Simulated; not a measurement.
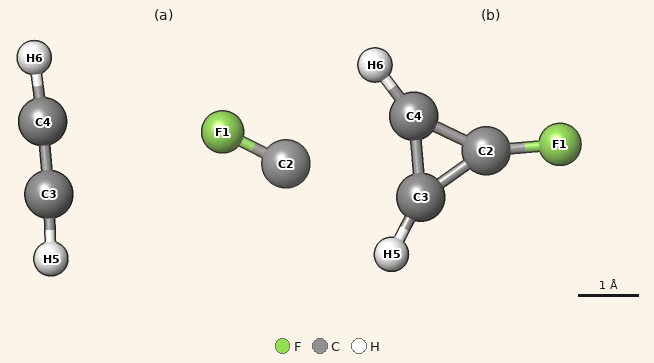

The structure of C₃H₂F (charge +1) before (left) and after (right) a relaxation, at one scale.

The picture is a ball-and-stick view, seen face on.



Theory: RKS PBE0-D4/def2-TZVP. (force threshold 0.005 eV/Å; at most 200 steps)

**Describe what moved and what it gained.**

C2 moves most after the best rigid fit: 2.15 Å. Largest moves by element: C 2.15 Å, F 0.27 Å, H 0.26 Å. Among the contacts that change: C2–C4 4.173 → 1.355 Å, C2–C3 4.039 → 1.355 Å, C3–C4 1.231 → 1.370 Å, F1–C2 1.196 → 1.252 Å. New bonds form, among them: C2–C3 (4.04 → 1.36 Å), C2–C4 (4.17 → 1.36 Å). Bond angles that change, for instance: C4–C3–H5 176.8° → 147.8°. The energy falls by 118.9 kcal/mol in 47 accepted moves (52 points after the start). The largest force component goes from 2.4 to 0.0047 eV/Å. The line search rejected the trial steps at points 2, 9, 14, 24, 38 of the run, counted from 0.

Limits of the set-up: the start holds two separate molecules, 3.0 Å apart at their closest, whose relative position is a soft coordinate.

Cost: the PBE0-D4/def2-TZVP run behind this (6 atoms in its input) needed 1.8 min (wall time) on 2 threads of Arm Neoverse V1. The command was `dft run in.yaml --threads 2 --pin off --events-out ev --progress --plain --max-ram 4352MiB`. The host was shared, so the time is rough. The program was a development build.
